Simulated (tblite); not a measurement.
# Run report: CH7Ge2O (charge +1), molecular dynamics (part 1 of 3)

- system: CH7Ge2O, charge +1
- method: IPEA1-xTB, R-SCC (tblite 0.8.0)

The geometry comes from this level: GFN2-xTB.

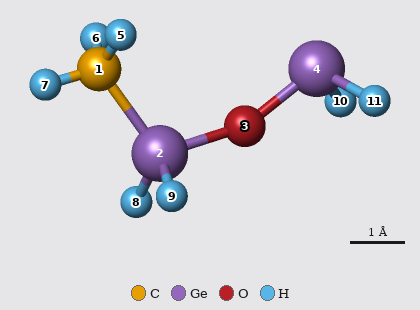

Fig. 1: The starting structure (ball-and-stick view, seen at a tilt; atoms are numbered from 1 in the order of the input). Sticks mark near contacts. Bond lengths as drawn: C–Ge 1.97 Å, C–H 1.09 Å, Ge–H 1.51 to 1.60 Å and Ge–O 1.74 to 1.76 Å.

The input (script.py)
```python
import json
import numpy as np
from ase import Atoms
from ase.units import Bohr
from tblite.ase import TBLite
from ase.units import Debye
from ase import units
from ase.md.velocitydistribution import MaxwellBoltzmannDistribution, Stationary, ZeroRotation
from ase.md.andersen import Andersen

system = Atoms(["C", "Ge", "O", "Ge", "H", "H", "H", "H", "H", "H", "H"], positions=Bohr * np.array([
    [-1.100614, 3.457651, 0.226918],
    [-1.787851, -0.000775, -0.955313],
    [0.743513, -1.948175, -0.146718],
    [3.596754, -2.909177, 1.270104],
    [-0.887888, 3.488472, 2.271432],
    [0.634381, 4.169435, -0.617014],
    [-2.640231, 4.717493, -0.285122],
    [-1.960043, -0.254149, -3.790923],
    [-4.056316, -1.219100, 0.275390],
    [4.877685, -4.235519, -1.133873],
    [2.580591, -5.266156, 2.885102],
]))
start = system.get_positions()

system.calc = TBLite(
    method="IPEA1-xTB",
    charge=1,
    multiplicity=1,
    max_iterations=500,
    verbosity=0,
)
MaxwellBoltzmannDistribution(system, temperature_K=50, rng=np.random.default_rng(308))
Stationary(system)
ZeroRotation(system)
dyn = Andersen(system, timestep=0.25 * units.fs, temperature_K=100, andersen_prob=0.002, rng=np.random.RandomState(308), trajectory="md.traj", logfile="-", loginterval=10)
dyn.run(600)
print(f"Energy: {system.get_potential_energy():.6f} eV")
print(f"Dipole: {np.linalg.norm(system.get_dipole_moment()) / Debye:.4f} D")
for a, q in zip(system, system.get_charges()):
    print(f"{a.symbol}{a.index + 1} {q:+.4f}")
print("Final positions (angstrom):")
for a in system:
    print(f"{a.symbol:<2} {a.x:12.6f} {a.y:12.6f} {a.z:12.6f}")
json.dump(dict(energy=system.get_potential_energy(), forces=system.get_forces().tolist(), dipole=system.get_dipole_moment().tolist(), charges=system.get_charges().tolist(),
               symbols=system.get_chemical_symbols(), start=start.tolist(), final=system.positions.tolist()), open("results.json", "w"))
```

Hardware: 1 thread of Arm Neoverse V2, 128 GiB of memory available, shared host.

Run as:
```bash
python script.py
```

The program's output
```
Time[ps]      Etot[eV]     Epot[eV]     Ekin[eV]    T[K]
0.0000        -407.6237    -407.6821       0.0583    41.0
0.0025        -407.6259    -407.8085       0.1826   128.4
0.0050        -407.6229    -408.0483       0.4254   299.2
0.0075        -407.6224    -408.2402       0.6178   434.5
0.0100        -407.6231    -408.6460       1.0230   719.5
0.0125        -407.6218    -408.6863       1.0646   748.7
0.0150        -407.6217    -408.7506       1.1289   793.9
0.0175        -407.6221    -408.9607       1.3386   941.5
0.0200        -407.6219    -408.8111       1.1892   836.4
0.0225        -407.6217    -408.4558       0.8340   586.6
0.0250        -407.6339    -408.1965       0.5626   395.7
0.0275        -407.7148    -408.0249       0.3101   218.1
0.0300        -407.7183    -408.2353       0.5170   363.6
0.0325        -407.8508    -408.5267       0.6759   475.3
0.0350        -407.8508    -408.7264       0.8756   615.8
0.0375        -408.1964    -408.8686       0.6722   472.8
0.0400        -408.1833    -408.9466       0.7633   536.8
0.0425        -408.1831    -408.9549       0.7718   542.8
0.0450        -408.1834    -409.0186       0.8352   587.4
0.0475        -408.1819    -408.8550       0.6731   473.4
0.0500        -408.1820    -408.6806       0.4986   350.7
0.0525        -408.1818    -408.4559       0.2741   192.8
0.0550        -408.1817    -408.3601       0.1784   125.5
0.0575        -408.1816    -408.4124       0.2308   162.3
0.0600        -408.1762    -408.6330       0.4568   321.3
0.0625        -408.1761    -408.8040       0.6279   441.6
0.0650        -408.1764    -408.9518       0.7754   545.4
0.0675        -408.1760    -408.8823       0.7063   496.8
0.0700        -408.1762    -408.8904       0.7141   502.2
0.0725        -408.1761    -408.8157       0.6396   449.8
0.0750        -408.1761    -408.7483       0.5722   402.4
0.0775        -408.1760    -408.6935       0.5175   364.0
0.0800        -408.2062    -408.6590       0.4528   318.5
0.0825        -408.2059    -408.5834       0.3775   265.5
0.0850        -408.2062    -408.6519       0.4457   313.5
0.0875        -408.2060    -408.6622       0.4562   320.9
0.0900        -408.2062    -408.7432       0.5371   377.7
0.0925        -408.2060    -408.7794       0.5734   403.3
0.0950        -408.2076    -408.8534       0.6458   454.2
0.0975        -408.2074    -408.8697       0.6624   465.8
0.1000        -408.2077    -408.9645       0.7568   532.2
0.1025        -408.2073    -408.8587       0.6513   458.1
0.1050        -408.2076    -408.8509       0.6433   452.4
0.1075        -408.1935    -408.7495       0.5560   391.0
0.1100        -408.1941    -408.7010       0.5069   356.5
0.1125        -408.2039    -408.6896       0.4857   341.6
0.1150        -408.1964    -408.6762       0.4798   337.4
0.1175        -408.2130    -408.6638       0.4508   317.0
0.1200        -408.2161    -408.7445       0.5284   371.7
0.1225        -408.1799    -408.7380       0.5581   392.5
0.1250        -408.1802    -408.8685       0.6883   484.1
0.1275        -408.1925    -408.8942       0.7018   493.5
0.1300        -408.2099    -408.9288       0.7189   505.6
0.1325        -408.2194    -408.9781       0.7587   533.6
0.1350        -408.2331    -408.9922       0.7592   533.9
0.1375        -408.2845    -408.9243       0.6397   449.9
0.1400        -408.2847    -408.9075       0.6228   438.0
0.1425        -408.3316    -408.7942       0.4625   325.3
0.1450        -408.3318    -408.7825       0.4507   317.0
0.1475        -408.3317    -408.7083       0.3766   264.9
0.1500        -408.3257    -408.5941       0.2683   188.7
Energy: -408.594056 eV
Dipole: 5.3962 D
C1 -0.0077
Ge2 -0.0438
O3 -0.1169
Ge4 +0.2064
H5 +0.1329
H6 +0.1334
H7 +0.1302
H8 +0.1160
H9 +0.0901
H10 +0.1747
H11 +0.1848
Final positions (angstrom):
C     -0.905013     2.049159    -0.304094
Ge    -0.973180     0.007456    -0.455312
O      0.716671    -0.611369     0.012872
Ge     1.924220    -1.702423     0.667248
H     -0.732641     2.529726     0.716010
H     -0.306763     2.471761    -1.112322
H     -1.999199     2.110619    -0.527721
H     -1.512708    -0.263623    -1.857523
H     -1.867238    -0.606245     0.580317
H      3.173364    -0.996193     0.455482
H      1.636684    -2.604552     1.886385
```

Trajectory as extended XYZ (Å, eV, eV/Å), 41 of the 61 frames kept, from step=0 to step=600
```
11
Properties=species:S:1:pos:R:3:forces:R:3 step=0 time_fs=0.0 energy=-407.68206 temperature=41.0
C    -0.5824    1.8297    0.1201   -0.3437  -0.1616  -0.2671
Ge   -0.9461   -0.0004   -0.5055   -1.3475   0.7512  -0.4145
O     0.3935   -1.0309   -0.0776    2.0738  -0.2071   1.0400
Ge    1.9033   -1.5395    0.6721   -1.6000  -3.4318  -1.7907
H    -0.4698    1.8460    1.2020    0.0498  -0.1595   0.7530
H     0.3357    2.2064   -0.3265    0.6353   0.1291  -0.3807
H    -1.3971    2.4964   -0.1509   -0.4501   0.3112  -0.1676
H    -1.0372   -0.1345   -2.0061   -0.0776   0.0564   0.0317
H    -2.1465   -0.6451    0.1457   -0.0234   0.0893  -0.0838
H     2.5812   -2.2413   -0.6000    0.1238   1.1155   1.3747
H     1.3656   -2.7867    1.5267    0.9596   1.5072  -0.0950
11
Properties=species:S:1:pos:R:3:forces:R:3 step=20 time_fs=5.0 energy=-408.04832 temperature=299.2
C    -0.5804    1.8325    0.1060    0.1657   0.5313   0.5554
Ge   -0.9498    0.0000   -0.5032   -1.2637   0.9802  -1.0331
O     0.4058   -1.0289   -0.0726    1.7341  -0.1328   0.8649
Ge    1.9024   -1.5452    0.6698   -1.6789  -0.9967  -1.2085
H    -0.4850    1.8143    1.2302   -0.0418  -0.0021  -0.6712
H     0.3916    2.2131   -0.3135   -0.6535  -0.2167   0.1499
H    -1.4163    2.5195   -0.1516    0.4712  -0.2455   0.0257
H    -1.0121   -0.1138   -2.0308   -0.0974  -0.0273   0.5012
H    -2.1782   -0.6096    0.1177   -0.0012  -0.0345  -0.0622
H     2.6318   -2.1086   -0.4919    1.0440   0.2896  -0.2241
H     1.4156   -2.6603    1.5167    0.3217  -0.1455   1.1021
11
Properties=species:S:1:pos:R:3:forces:R:3 step=30 time_fs=7.5 energy=-408.24023 temperature=434.5
C    -0.5804    1.8371    0.1001    0.7220  -0.3396   0.8243
Ge   -0.9533    0.0014   -0.5019   -1.1076   1.1801  -0.6035
O     0.4222   -1.0287   -0.0658    1.4152  -0.1163   0.6985
Ge    1.8999   -1.5500    0.6660   -1.7412   0.4297  -0.9737
H    -0.4940    1.7945    1.2246    0.0129   0.1424  -0.6097
H     0.3943    2.2074   -0.3112   -0.4976  -0.1266   0.1342
H    -1.3934    2.5133   -0.1526   -0.2445   0.3764  -0.1709
H    -1.0078   -0.1039   -2.0010   -0.1104  -0.1552  -0.1380
H    -2.1935   -0.5923    0.0962   -0.0599  -0.1582   0.0380
H     2.7294   -1.9972   -0.4211    1.6649  -0.1035  -1.0987
H     1.4852   -2.5725    1.5825   -0.0538  -1.1292   1.8997
11
Properties=species:S:1:pos:R:3:forces:R:3 step=40 time_fs=10.0 energy=-408.64605 temperature=719.5
C    -0.5775    1.8402    0.0979   -0.2901  -0.7771   0.0735
Ge   -0.9577    0.0037   -0.5011   -0.9952   1.2077  -0.1497
O     0.4440   -1.0289   -0.0564    0.9951  -0.0690   0.4912
Ge    1.8960   -1.5548    0.6614   -0.6719  -1.2937  -0.7799
H    -0.5021    1.7828    1.1890    0.0955   0.2053   0.6268
H     0.3722    2.1958   -0.3031    0.5298   0.2507  -0.2780
H    -1.3813    2.5260   -0.1627   -0.2920   0.3375  -0.1438
H    -1.0099   -0.1032   -1.9790   -0.0911  -0.2615  -0.6674
H    -2.2116   -0.5839    0.0765    0.0209  -0.2028   0.0791
H     2.9140   -1.8869   -0.4009    0.1969   0.3290   0.4905
H     1.5574   -2.5377    1.7470    0.5021   0.2740   0.2577
11
Properties=species:S:1:pos:R:3:forces:R:3 step=60 time_fs=15.0 energy=-408.75056 temperature=793.9
C    -0.5775    1.8384    0.0933    0.3266   0.2057   0.3877
Ge   -0.9691    0.0111   -0.5003   -0.8139   0.7205  -1.0544
O     0.4958   -1.0294   -0.0333   -0.5570   0.4331  -0.2248
Ge    1.8877   -1.5680    0.6511    2.3504  -1.8772   0.9341
H    -0.5029    1.8002    1.2155    0.0225   0.2870  -0.5382
H     0.4000    2.2072   -0.3239   -0.5100  -0.2290   0.2805
H    -1.3677    2.5675   -0.1912    0.2711  -0.4055   0.1412
H    -1.0028   -0.1468   -2.0193   -0.0331  -0.1482   0.4335
H    -2.2332   -0.6007    0.0491    0.2683  -0.1307   0.0348
H     3.2417   -1.6125   -0.2306   -1.6656   0.0999   1.2878
H     1.7924   -2.3803    2.0409    0.3406   1.0443  -1.6823
11
Properties=species:S:1:pos:R:3:forces:R:3 step=80 time_fs=20.0 energy=-408.81114 temperature=836.4
C    -0.5734    1.8363    0.0948    0.0888  -0.2300   0.1800
Ge   -0.9832    0.0210   -0.5025   -0.3746   0.2496  -0.8031
O     0.5388   -1.0232   -0.0138   -2.2204   0.9875  -1.0151
Ge    1.8864   -1.5868    0.6435    2.2847  -0.4043   1.2264
H    -0.4959    1.8744    1.1896    0.0059  -0.0141   0.4491
H     0.3783    2.1902   -0.3138    0.5387   0.0646  -0.2632
H    -1.3365    2.5554   -0.2072   -0.4791   0.0587  -0.2059
H    -0.9849   -0.2249   -1.9949   -0.0550   0.0267   0.1226
H    -2.2054   -0.6527    0.0364   -0.0202  -0.1532   0.2034
H     3.2566   -1.3095    0.1863    0.6744   0.0983  -0.9363
H     2.0960   -2.0233    2.0271   -0.4431  -0.6838   1.0421
11
Properties=species:S:1:pos:R:3:forces:R:3 step=90 time_fs=22.5 energy=-408.45576 temperature=586.6
C    -0.5685    1.8341    0.0983   -0.5779   0.3822  -0.3818
Ge   -0.9908    0.0263   -0.5048   -0.3523   0.0029  -0.0501
O     0.5493   -1.0150   -0.0091   -2.2715   0.9688  -1.0337
Ge    1.8889   -1.5971    0.6414    2.6223  -0.0561   1.5651
H    -0.4923    1.9153    1.1814   -0.0246  -0.0916   0.7762
H     0.3836    2.1766   -0.3159    0.5110   0.1131  -0.3429
H    -1.3577    2.5526   -0.2294    0.2234  -0.5155   0.0180
H    -0.9805   -0.2636   -1.9599   -0.0715   0.0313  -0.5559
H    -2.1875   -0.6916    0.0451   -0.0008  -0.0213   0.1986
H     3.2672   -1.1544    0.3532    0.7416   0.1324  -1.3843
H     2.2178   -1.8726    2.0487   -0.7997  -0.9462   1.1908
11
Properties=species:S:1:pos:R:3:forces:R:3 step=100 time_fs=25.0 energy=-408.19649 temperature=395.7
C    -0.5658    1.8336    0.1004    0.3659   0.6948   0.1955
Ge   -0.9987    0.0316   -0.5071   -0.3021  -0.3687   0.1092
O     0.5515   -1.0033   -0.0081   -1.7147   0.7183  -0.7471
Ge    1.8937   -1.6074    0.6406    4.0329   0.8918   2.7887
H    -0.4904    1.9501    1.2108   -0.0915  -0.2454  -0.4460
H     0.4138    2.1680   -0.3355   -0.5225  -0.1559   0.1300
H    -1.3689    2.5228   -0.2517    0.3150  -0.3915   0.0507
H    -0.9805   -0.3000   -1.9543   -0.1099   0.1431  -0.5023
H    -2.1692   -0.7243    0.0651    0.0640   0.1375   0.1193
H     3.3141   -0.9955    0.4399   -0.7484  -0.5340  -1.2516
H     2.2909   -1.7773    2.1322   -1.2886  -0.8899  -0.4465
11
Properties=species:S:1:pos:R:3:forces:R:3 step=120 time_fs=30.0 energy=-408.23525 temperature=363.6
C    -0.5534    1.8321    0.1084   -0.4530  -0.3440  -0.4513
Ge   -1.0152    0.0339   -0.5118    0.1742  -0.7124  -0.5918
O     0.5391   -0.9803   -0.0163   -0.2813   0.0653  -0.0111
Ge    1.9125   -1.6154    0.6463    2.6007   2.0289   2.2427
H    -0.5024    1.9676    1.1912   -0.0571  -0.1237   0.4238
H     0.3942    2.1259   -0.3428    0.5000   0.3164  -0.2604
H    -1.3735    2.4410   -0.3015   -0.0251   0.2155   0.0014
H    -0.9547   -0.3414   -1.9896   -0.3288   0.4382   0.4709
H    -2.1363   -0.7237    0.1265   -0.2179   0.0403   0.0113
H     3.2527   -0.8062    0.4033   -0.9646  -1.0676  -0.7690
H     2.2109   -1.7542    2.1852   -0.9471  -0.8569  -1.0665
11
Properties=species:S:1:pos:R:3:forces:R:3 step=140 time_fs=35.0 energy=-408.72642 temperature=615.8
C    -0.5486    1.8265    0.1073   -0.0061   0.2577  -0.5230
Ge   -1.0322    0.0312   -0.5178   -0.0397  -0.2672   0.6448
O     0.5210   -0.9591   -0.0252    0.6754  -0.4440   0.3743
Ge    1.9385   -1.6144    0.6583   -0.2205   1.9984  -1.0604
H    -0.5279    1.9491    1.2156    0.0671  -0.0869  -0.5118
H     0.4232    2.1282   -0.3670   -0.4373  -0.0941   0.4536
H    -1.3423    2.4733   -0.3267    0.2180  -0.0230   0.2943
H    -0.9893   -0.2964   -1.9608   -0.3372   0.0934  -0.4973
H    -2.1427   -0.7095    0.1870    0.0052   0.1630  -0.2245
H     3.1368   -0.8382    0.1772    0.0974  -0.6696  -0.1254
H     1.9179   -1.9445    2.0682   -0.0223  -0.9276   1.1754
11
Properties=species:S:1:pos:R:3:forces:R:3 step=150 time_fs=37.5 energy=-408.86858 temperature=472.8
C    -0.5470    1.8250    0.1010    1.0565  -0.4717   0.3357
Ge   -1.0381    0.0294   -0.5204    0.0295  -0.0062   0.7728
O     0.5174   -0.9505   -0.0278    0.9296  -0.5837   0.5117
Ge    1.9453   -1.6115    0.6638   -0.4420   1.5467  -0.2939
H    -0.5345    1.9345    1.2216    0.1280  -0.1146  -0.8148
H     0.4340    2.1336   -0.3594   -0.4760  -0.2276   0.5200
H    -1.2928    2.4790   -0.3097   -0.9169   0.8687  -0.2905
H    -1.0347   -0.2584   -1.9692   -0.2639  -0.0300  -0.5393
H    -2.1472   -0.6899    0.2007   -0.0295   0.0924  -0.2115
H     3.1387   -0.9129    0.0389   -0.1571  -0.7734   0.3281
H     1.8883   -2.1185    2.0740    0.1418  -0.3007  -0.3181
```

The tblite run behind this (11 atoms in its input) took 3.6 s on one thread of Arm Neoverse V2. The machine was shared with other jobs.
